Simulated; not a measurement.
# Mo wire along [111], 5 atoms a period: bands by functional and under strain, part 2 of 3

Wanted: the relaxed geometry and the bands of the Mo wire along [111], 5 atoms a period.

DFT PBE, plane waves, PAW; relaxation of a wire's period (the session's first sound run).

So far. Step 2 (The relaxed wire): The cell's length comes to 2.636 Å with spin left out.

### 3. Bands of the perfect wire

This step: DFT PBE, plane waves, PAW; channels and complex bands of a perfect wire.

At the relaxed period the Bloch states of the perfect wire are found at each energy: those that move forward count the open channels, and those that decay describe how a disturbance dies away inside the wire itself. An energy step of 0.035 eV is under the 0.039 eV that the program asks for its thermal average at 300 K.

input.yaml reads:

```yaml
crystal:
  lattice:
    - [11.269, 0.0, 0.0]
    - [0.0, 10.67, 0.0]
    - [0.0, 0.0, 2.6358980604]
  atoms:
    - { symbol: Mo, position: [0.539030873, 0.427819293, 2.738e-05] }
    - { symbol: Mo, position: [0.428188647, 0.627220111, 0.3469021] }
    - { symbol: Mo, position: [0.748575992, 0.438357501, 0.366358226] }
    - { symbol: Mo, position: [0.329671401, 0.441724477, 0.633908556] }
    - { symbol: Mo, position: [0.652797756, 0.625376913, 0.652803739] }
kpoints:
  mp_grid: { grid: [1, 1, 31] }
  band_path: { path: ["Γ", Z], npoints: 50 }
scf:
  occupations: { method: fermi_dirac, width: 0.05 }
hamiltonian:
  xc: pbe
output:
  transmission:
    e_range: [-2, 2]
    de: 0.035
    kmesh: [1, 1]
    reduced_basis: true
    leads: [[0, 0]]
  dos: { e_range: [-5, 4] }
  write_potential: true
  write_density: true
  volumetric_format: npy
  elf: true
```

The run is started by

```sh
dft run input.yaml --threads 8 --pin off --max-ram 16384MiB --backend cpu --events-out ev --progress --plain --runs-dir out
```

Numbers of over 12 decimals in the logs are rounded to 6 here.

Log:

```text
[...]
Crystal: 5 atoms, lattice volume = 316.941 Å³
Basis set: ecut = 420 eV, 6207 PW (Γ)
Bands: 42, of which v1, the nominal top of the filled ones, is band 35 counted from 1 (34 counted from 0)
Symmetry: 1 space group operations
[...]
k-points: 16 of 31 (time reversal used)
[...]
SCF iter   1: F=—  HF=-24770.539894 eV  |F-HF|=—  |Δ(HF+E_count)|=         —  Δρ=9.95e-3  dr2=1.37e0  ethr=1.77e-3  ⟨swp⟩=8.6  Hψ=3186  notcnv=0
[...]
SCF iter   9: F=-24770.472606 eV  HF=-24770.472606 eV  |F-HF|=5.22e-9  |Δ(HF+E_count)|=   9.51e-8  Δρ=3.09e-6  dr2=5.83e-8  ethr=1.43e-10  ⟨swp⟩=7.1  Hψ=1920  notcnv=0
SCF 1 converged in 9 iterations: F = -24770.472606 eV  dr2 = 5.83e-8
[...]
NSCF: frozen V_eff on 51 k-points
transmission: 4 of 24 steps passed
transmission: 8 of 24 steps passed
[...]
transmission: 24 of 24 steps passed
WARN: The output density's exchange-correlation potential varies sharply where the density is thin. Do not read a vacuum level from v_tot or v_xc, or from such a field of the output density. On a cell that repeats whose density bears no net charge and no dipole along the vacuum's axis use v_es (v_loc + v_h of the components); under efield.dipole_correction with no amplitude use v_es + v_field, which holds any externa [...]
SCF converged after 9 iterations
Free energy (F): -24770.472606 eV
[...]
Internal energy: -24770.431604 eV  (E = F + TS)
E sigma→0 (E₀):  -24770.452105 eV
Entropy (-TS):   -0.041001 eV (-8.200 meV/atom)
Fermi energy:    2.164376 eV
[...]
--- Band table (eV; the first three rows and the last of 16) ---
  k-point 0: bands = [... 31 lower, 1.1080, 1.4565, 1.6266, 2.0011, 2.5605, 2.7063, 3.0833, 3.2919, ... 3 higher]
  k-point 1: bands = [... 31 lower, 1.0830, 1.4420, 1.6273, 1.9864, 2.5241, 2.6984, 2.9920, 3.2774, ... 3 higher]
  k-point 2: bands = [... 31 lower, 1.0185, 1.3787, 1.6470, 1.9376, 2.4417, 2.6062, 2.8430, 3.1713, ... 3 higher]
  k-point 15: bands = [... 31 lower, 1.8792, 2.0425, 2.5325, 2.7101, 3.2290, 3.3669, 3.7785, 4.0405, ... 3 higher]
--- Transmission ---
  basis      : 1047 plane waves across, 4 finite elements along
  points     : 1, standing for a mesh of 1 x 1
  filling    : by the input's occupations and mesh, since the crystals that have channels conduct as metals do. If one of these is a semiconductor, that mesh has misplaced its level
  energies   : 115 from -2.000000 to 1.990000 eV about the Fermi level, 0.035000 eV apart; the leads are filled to 0.000000 eV, and channels, transmission and decay are at -0.005000 eV
  crystal 0  : Mo5, at the sites [0, 0], period 2.6359 Å: whole cells are its period
    offset         : up to 0.0000 Å between an atom of the period and one for which it stands
    filled         : 1.5 meV under the level at which it is neutral
    channels       : 6.000000e0 a spin
    conductance    : 3.8759e14 S/m² at 300 K; may be off by some 0.0 % by where its bands' edges are placed, 0.0 % from the distance to neutral
```

It took 2.5 min on 8 threads of Intel Xeon Platinum 8259CL at 2.50GHz (Skylake/Cascade Lake), shared host; peak memory 3.7 GiB; 16 min of CPU time.

Reading the cycles: dr2 is the Hartree energy of the density residual (eV), the measure of convergence; HF is the Harris–Foulkes estimate of the energy, which meets the free energy F at convergence.

Numbers from this step:

* energy at zero smearing: -24770.4521 eV
* channels at the energy nearest the Fermi level, one spin: 6
* conductance of the lead as this run defines it: 6.015 G₀
* band gap: 0 eV

Open channels of the lead, one spin against energy, zero at the Fermi level:

```
energy (eV)  open channels of the lead, one spin
     -2.000                                    5
     -1.790                                    5
     -1.615                                    5
     -1.405                                    1
     -1.195                                    3
     -0.985                                    4
     -0.810                                    4
     -0.600                                    2
     -0.390                                    9
     -0.215                                    8
     -0.005                                    6
      0.205                                    8
      0.415                                    6
      0.590                                    6
      0.800                                    8
      1.010                                    7
      1.185                                    7
      1.395                                    7
      1.605                                    8
      1.815                                    9
```

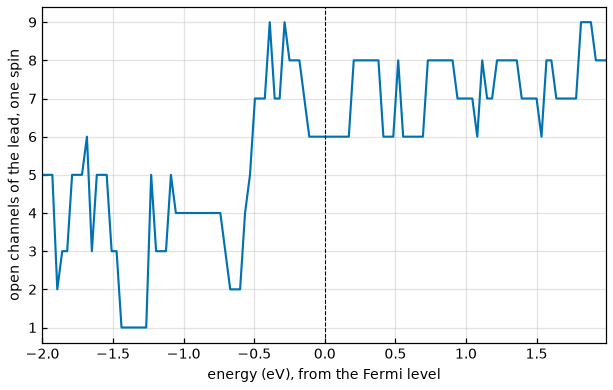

Open channels of the lead, one spin, plotted against energy.

The slowest values at each energy, most degenerate partners merged, listed up to 1.5 1/Å. Im kz of the slowest decaying states against energy, zero at the Fermi level:

```
energy (eV)  decay 1 (Å⁻¹)  decay 2 (Å⁻¹)  decay 3 (Å⁻¹)  decay 4 (Å⁻¹)
    -2.0000         0.0919          0.191          0.193          0.219
    -1.7550          0.106          0.163          0.176          0.226
    -1.5100         0.0548         0.0850          0.136          0.218
    -1.2650         0.0446         0.0625          0.107          0.119
    -0.9850         0.0887          0.120          0.128          0.169
    -0.7400         0.0759          0.102          0.116          0.154
    -0.4950         0.0337         0.0387          0.138          0.201
    -0.2500         0.0633          0.100          0.248          0.256
    -0.0050         0.0710          0.176          0.250          0.275
     0.2400          0.168          0.237          0.263          0.273
     0.4850         0.0200         0.0943          0.104          0.167
     0.7650          0.182          0.215          0.219          0.240
     1.0100         0.0627          0.123          0.194          0.200
     1.2550          0.120          0.136          0.192          0.253
     1.5000         0.0478          0.140          0.180          0.194
     1.7450          0.124          0.138          0.147          0.189
```

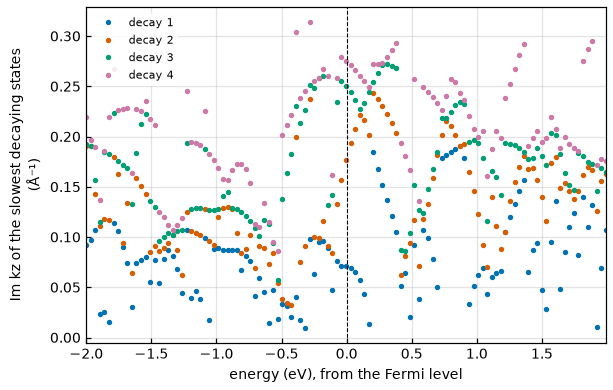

Im kz of the slowest decaying states, plotted against energy.

Electronic bands along the path, in eV, zero at the Fermi level:

| point | band 32 | band 33 | band 34 | band 35 | band 36 | band 37 | band 38 | band 39 |
| --- | --- | --- | --- | --- | --- | --- | --- | --- |
| Γ | -1.06 | -0.71 | -0.54 | -0.16 | 0.40 | 0.54 | 0.92 | 1.13 |
| Z | -0.28 | -0.12 | 0.38 | 0.55 | 1.07 | 1.20 | 1.62 | 1.89 |

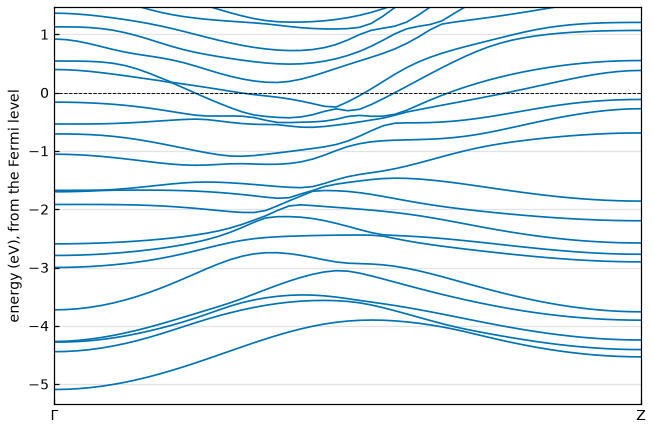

Electronic bands along the path.

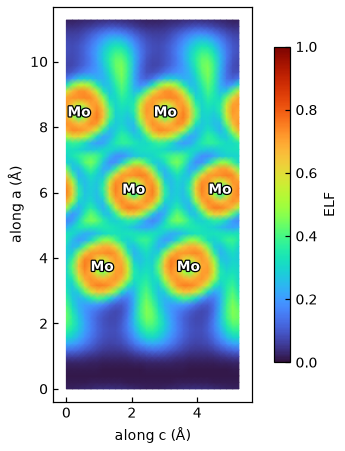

ELF in the ca plane at fractional y = 0.428, with atoms of Mo within 0.2 Å of it. It is the smooth field of the valence electrons, not physical close to the nuclei. The map starts off the cell's origin, so that atoms lie inside it.

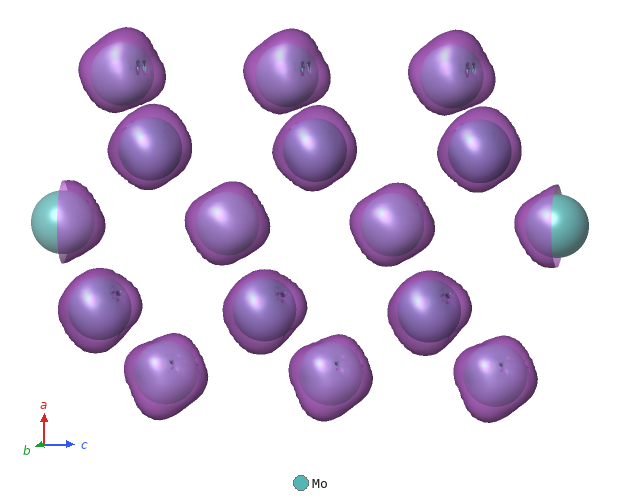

Surface of ELF = 0.7. 1×1×3 cells are drawn.

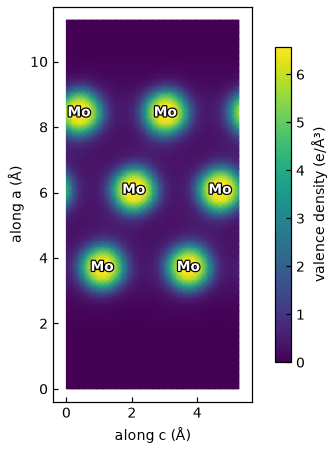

Valence density in the ca plane at fractional y = 0.428, with atoms of Mo within 0.2 Å of it. It is the smooth field of the valence electrons, not physical close to the nuclei. The map starts off the cell's origin, so that atoms lie inside it.

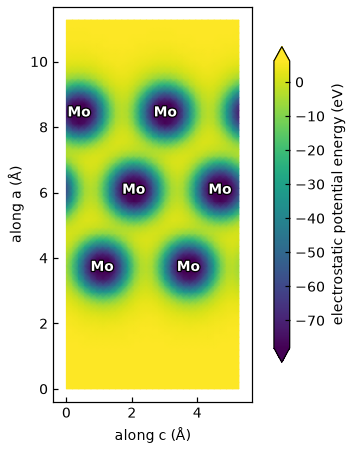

Electrostatic potential energy in the ca plane at fractional y = 0.428, with atoms of Mo within 0.2 Å of it. With pseudopotentials it is smooth inside the atoms' cores, unlike the true potential. The map starts off the cell's origin, so that atoms lie inside it.

By hand: the program gives 3.8759 × 10^14 S/m² over the cell's cross-section of 120.24 Å² = 1.202 × 10^-18 m², so one cell conducts 4.660 × 10^-4 S. Divided by G0 = 2e²/h = 7.748 × 10^-5 S this is 6.01 G0, a resistance of 2.15 kΩ.

At the computed energy nearest the Fermi level there are 6 channels a spin, and the thermal average gives 6.01 G₀.

### 4. Levels at the same atoms, level LDA, cutoff 420 eV

This step: DFT LDA, plane waves, PAW; bands of a perfect wire at the PBE geometry.

The atoms stay at the PBE geometry and the functional changes. At fixed atoms LDA and the gradient-corrected functionals usually give like bands; this run checks that. Against the first PBE run of this kind, the mesh along the wire has 23 points against 31.

input.yaml, the sections that differ from step 3:

```yaml
kpoints:
  mp_grid: { grid: [1, 1, 23] }
  band_path: { path: ["Γ", Z], npoints: 50 }
hamiltonian:
  xc: lda
# crystal, scf: as in step 3
# output: removed
```

Log:

```text
[...]
Crystal: 5 atoms, lattice volume = 316.941 Å³
Basis set: ecut = 420 eV, 6207 PW (Γ)
Bands: 42, of which v1, the nominal top of the filled ones, is band 35 counted from 1 (34 counted from 0)
Symmetry: 1 space group operations
[...]
k-points: 12 of 23 (time reversal used)
[...]
SCF iter   1: F=—  HF=-24203.441027 eV  |F-HF|=—  |Δ(HF+E_count)|=         —  Δρ=1.05e-2  dr2=1.41e0  ethr=1.77e-3  ⟨swp⟩=8.7  Hψ=2412  notcnv=0
[...]
SCF iter   9: F=-24203.358818 eV  HF=-24203.358818 eV  |F-HF|=1.05e-8  |Δ(HF+E_count)|=   2.63e-8  Δρ=2.07e-6  dr2=3.10e-8  ethr=1.43e-10  ⟨swp⟩=6.2  Hψ=1296  notcnv=0
SCF 1 converged in 9 iterations: F = -24203.358818 eV  dr2 = 3.10e-8
[...]
SCF converged after 9 iterations
Free energy (F): -24203.358818 eV
[...]
Internal energy: -24203.318610 eV  (E = F + TS)
E sigma→0 (E₀):  -24203.338714 eV
Entropy (-TS):   -0.040208 eV (-8.042 meV/atom)
Fermi energy:    1.872370 eV
[...]
--- Band table (eV; the first three rows and the last of 12) ---
  k-point 0: bands = [... 31 lower, 0.8133, 1.1567, 1.3315, 1.7048, 2.2624, 2.4033, 2.7824, 2.9957, ... 3 higher]
  k-point 1: bands = [... 31 lower, 0.7688, 1.1276, 1.3360, 1.6765, 2.2009, 2.3801, 2.6363, 2.9537, ... 3 higher]
  k-point 2: bands = [... 31 lower, 0.6689, 1.0053, 1.3798, 1.5817, 2.0789, 2.1470, 2.4705, 2.7332, ... 3 higher]
  k-point 11: bands = [... 31 lower, 1.5733, 1.7430, 2.2255, 2.4115, 2.9209, 3.0637, 3.4706, 3.7387, ... 3 higher]
```

It took 6 s on 8 threads; peak memory 1.1 GiB.

This step gave:

```
energy at zero smearing : -24203.3387 eV
```

Electronic bands along the path, in eV, zero at the Fermi level:

| point | band 32 | band 33 | band 34 | band 35 | band 36 | band 37 | band 38 | band 39 |
| --- | --- | --- | --- | --- | --- | --- | --- | --- |
| Γ | -1.06 | -0.72 | -0.54 | -0.17 | 0.39 | 0.53 | 0.91 | 1.12 |
| Z | -0.28 | -0.12 | 0.38 | 0.55 | 1.05 | 1.19 | 1.62 | 1.89 |

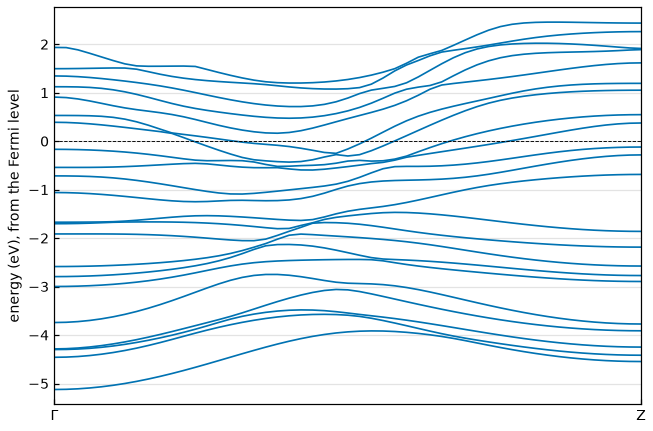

Electronic bands along the path.

Bands cross the Fermi level, as under PBE at the relaxed period.

### 5. Another level of theory, level PBEsol, cutoff 420 eV

This step: DFT PBEsol, plane waves, PAW; bands of a perfect wire at the PBE geometry.

The atoms stay at the PBE geometry and the functional changes. At fixed atoms LDA and the gradient-corrected functionals usually give like bands; this run checks that. Against the first PBE run of this kind, the mesh along the wire has 23 points against 31.

input.yaml, as its differences from that of step 4:

```diff
@@ -17,2 +17,2 @@
 hamiltonian:
-  xc: lda
+  xc: pbesol
```

Log:

```text
[...]
Crystal: 5 atoms, lattice volume = 316.941 Å³
Basis set: ecut = 420 eV, 6207 PW (Γ)
Bands: 42, of which v1, the nominal top of the filled ones, is band 35 counted from 1 (34 counted from 0)
Symmetry: 1 space group operations
[...]
k-points: 12 of 23 (time reversal used)
[...]
--- Band table (eV; the first three rows and the last of 12) ---
  k-point 0: bands = [... 31 lower, 1.0050, 1.3507, 1.5241, 1.9001, 2.4619, 2.6060, 2.9880, 3.1948, ... 3 higher]
  k-point 1: bands = [... 31 lower, 0.9602, 1.3208, 1.5290, 1.8715, 2.3993, 2.5812, 2.8392, 3.1564, ... 3 higher]
  k-point 2: bands = [... 31 lower, 0.8600, 1.1971, 1.5732, 1.7752, 2.2760, 2.3416, 2.6738, 2.9368, ... 3 higher]
  k-point 11: bands = [... 31 lower, 1.7678, 1.9396, 2.4163, 2.6019, 3.1240, 3.2538, 3.6726, 3.9420, ... 3 higher]
[key lines of the parts left out:]
SCF converged after 9 iterations
Free energy (F): -24476.741191 eV
Fermi energy:    2.064426 eV
```

Run time: 6.6 s. Hardware: 8 threads; peak memory 1.1 GiB.

Bands cross the Fermi level, as under PBE at the relaxed period.

### 6. Another level of theory, level r2SCAN, cutoff 500 eV

This step: DFT r2SCAN, plane waves, PAW; bands of a perfect wire at the PBE geometry.

The atoms stay at the PBE geometry and the functional changes. r2SCAN also reads the kinetic-energy density; it often gives larger moments and wider gaps than PBE, at a higher cost. Against the first PBE run of this kind, the cutoff is 500 eV against 420 and the mesh along the wire has 23 points against 31.

input.yaml, as its differences from that of step 5:

```diff
@@ -17,2 +17,2 @@
 hamiltonian:
-  xc: pbesol
+  xc: r2scan
```

Log:

```text
[...]
Crystal: 5 atoms, lattice volume = 316.941 Å³
Basis set: ecut = 500 eV, 8051 PW (Γ), exchange–correlation on 360×320×80 points (64 copies of the dense FFT grid, shifted against one another)
Bands: 42, of which v1, the nominal top of the filled ones, is band 35 counted from 1 (34 counted from 0)
Symmetry: 1 space group operations
[...]
k-points: 12 of 23 (time reversal used)
[...]
--- Band table (eV; the first three rows and the last of 12) ---
  k-point 0: bands = [... 31 lower, 1.0328, 1.4000, 1.5802, 1.9720, 2.5628, 2.7511, 3.1220, 3.3672, ... 3 higher]
  k-point 1: bands = [... 31 lower, 0.9872, 1.3685, 1.5857, 1.9424, 2.5011, 2.7243, 2.9752, 3.3303, ... 3 higher]
  k-point 2: bands = [... 31 lower, 0.8835, 1.2379, 1.6307, 1.8424, 2.3788, 2.4643, 2.8144, 3.1225, ... 3 higher]
  k-point 11: bands = [... 31 lower, 1.8553, 2.0377, 2.5155, 2.7245, 3.3290, 3.4019, 3.8845, 4.1455, ... 3 higher]
[key lines of the parts left out:]
SCF converged after 10 iterations
Free energy (F): -24827.626368 eV
Fermi energy:    2.151454 eV
```

The job ended after 14 s (8 threads; peak memory 1.7 GiB; 1.8 min of CPU time).

Bands cross the Fermi level, as under PBE at the relaxed period.

### 7. Two-component spinors

This step: DFT PBE, plane waves, fully relativistic PAW; bands of a perfect wire with spin-orbit coupling.

Spin-orbit coupling mixes the spins and splits bands that cross or touch without it, so it can open or close channels. Fully relativistic datasets take the place of the scalar ones. Against the first PBE run of this kind, the mesh along the wire has 19 points against 31.

input.yaml, as its differences from that of step 6:

```diff
@@ -12,3 +12,3 @@
 kpoints:
-  mp_grid: { grid: [1, 1, 23] }
+  mp_grid: { grid: [1, 1, 19] }
   band_path: { path: ["Γ", Z], npoints: 50 }
@@ -17,2 +17,6 @@
 hamiltonian:
-  xc: r2scan
+  xc: pbe
+  pseudopotentials: { kind: paw_fr }
+magnetization:
+  noncollinear: true
+  spin_orbit: true
```

Log:

```text
[...]
non-collinear run that drives no moment, with spin-orbit: no starting moment large enough to seed its density (crystal.atoms[].spin), no starting occupations that ask for one, no magnetisation constraint and no magnetic field, so the semilocal B_xc is pinned to zero
Crystal: 5 atoms, lattice volume = 316.941 Å³
Basis set: ecut = 420 eV, 6207 PW (Γ)
Bands: 84, of which v1, the nominal top of the filled ones, is band 70 counted from 1 (69 counted from 0)
Symmetry: 1 space group operations + 1 with time reversal
[...]
k-points: 10 of 19 (time reversal used)
Projection manifold: j_resolved (fully-relativistic pseudo-atomic orbitals)
[...]
SCF iter   1: F=—  HF=-24781.446517 eV  |F-HF|=—  |Δ(HF+E_count)|=         —  Δρ=4.87e-2  dr2=2.56e1  dr2_m=0.00e0 (ungated)  ethr=3.10e-3  |M|=0.00e0 ∫|m|=0.00e0 μB  |m|>n=0.0e0 m-floor=0.0e0 τ_xc=0.0e0  β_m=1.00  ⟨swp⟩=10.4  Hψ=4743  notcnv=0
[...]
spin=Noncollinear: LDOS preconditioning applied to the charge; magnetization (m_x, m_y, m_z) channels mix plain (no charge-response kernel on spin).
SCF iter   2: F=—  HF=-24783.731200 eV  |F-HF|=—  |Δ(HF+E_count)|=    2.28e0  Δρ=5.60e-2  dr2=4.99e1  dr2_m=0.00e0 (ungated)  ethr=3.10e-3  |M|=0.00e0 ∫|m|=0.00e0 μB  |m|>n=0.0e0 m-floor=0.0e0 τ_xc=0.0e0  β_m=0.60  ⟨swp⟩=6.1  Hψ=2474  notcnv=0  defer=12
[...]
SCF iter  11: F=-24776.312176 eV  HF=-24776.312176 eV  |F-HF|=2.79e-8  |Δ(HF+E_count)|=   1.83e-7  Δρ=2.84e-6  dr2=6.63e-8  dr2_m=0.00e0 (ungated)  ethr=1.43e-10  |M|=0.00e0 ∫|m|=0.00e0 μB  |m|>n=0.0e0 m-floor=0.0e0 τ_xc=0.0e0  ⟨swp⟩=12.7  Hψ=3042  notcnv=0
SCF 1 converged in 11 iterations: F = -24776.312176 eV  dr2 = 6.63e-8
[...]
SCF converged after 11 iterations
Magnetization: |M| = 0.0000 μB,  M = (+0.0000, +0.0000, +0.0000) μB
Absolute magnetization: 0.0000 μB (∫|m|)
  site 0: m = (+0.0000, +0.0000, +0.0000) μB, |m| = 0.0000 μB  (R = 1.05 Å)
  site 1: m = (+0.0000, +0.0000, +0.0000) μB, |m| = 0.0000 μB  (R = 0.99 Å)
  site 2: m = (+0.0000, +0.0000, +0.0000) μB, |m| = 0.0000 μB  (R = 0.99 Å)
  site 3: m = (+0.0000, +0.0000, +0.0000) μB, |m| = 0.0000 μB  (R = 0.99 Å)
  site 4: m = (+0.0000, +0.0000, +0.0000) μB, |m| = 0.0000 μB  (R = 0.99 Å)
Free energy (F): -24776.312176 eV
[...]
Internal energy: -24776.273570 eV  (E = F + TS)
E sigma→0 (E₀):  -24776.292873 eV
Entropy (-TS):   -0.038605 eV (-7.721 meV/atom)
Fermi energy:    2.170034 eV
[...]
--- Band table (eV; the first three rows and the last of 10) ---
  k-point 0: bands = [... 66 lower, 1.6294, 1.6294, 1.9995, 1.9995, 2.5529, 2.5529, 2.7123, 2.7123, ... 10 higher]
  k-point 1: bands = [... 66 lower, 1.6082, 1.6653, 1.9487, 1.9682, 2.4546, 2.4858, 2.6431, 2.6760, ... 10 higher]
  k-point 2: bands = [... 66 lower, 1.6629, 1.7266, 1.8102, 1.8361, 2.2594, 2.2869, 2.3148, 2.3521, ... 10 higher]
  k-point 9: bands = [... 66 lower, 2.5031, 2.5180, 2.6978, 2.7010, 3.2074, 3.2397, 3.3575, 3.3621, ... 10 higher]
```

It took 41 s on 8 threads; peak memory 3.6 GiB.

Numbers from this step:

- energy at zero smearing: -24776.2929 eV

The electronic bands at the labelled points (eV, zero at the Fermi level):

| point | band 67 | band 68 | band 69 | band 70 | band 71 | band 72 | band 73 | band 74 |
| --- | --- | --- | --- | --- | --- | --- | --- | --- |
| Γ | -0.54 | -0.54 | -0.17 | -0.17 | 0.38 | 0.38 | 0.54 | 0.54 |
| Z | 0.37 | 0.37 | 0.54 | 0.54 | 1.06 | 1.06 | 1.20 | 1.20 |

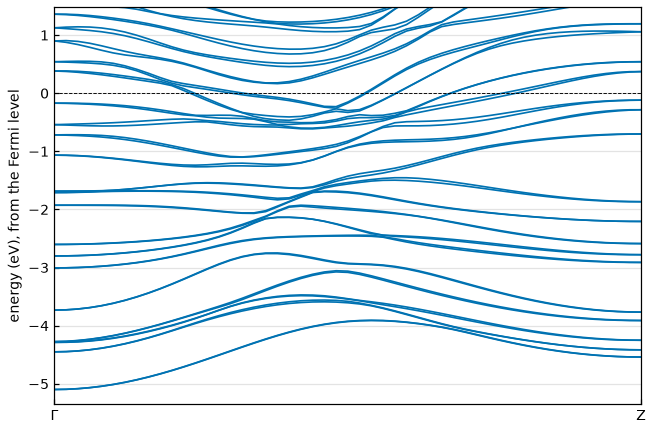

Electronic bands along the path.

Bands cross the Fermi level, as under PBE at the relaxed period, with no moment.

[end of part 2 of 3]

[Logs are printed without paths, hosts, clocks, repeated set-up lines and the standing remarks that a program may print on its own settings, such as how far it seeks lower states.]

[Hosts, paths, dates, database ids (printed as entryN), source tags and the programs' standing remarks are cut or masked in the printed files.]
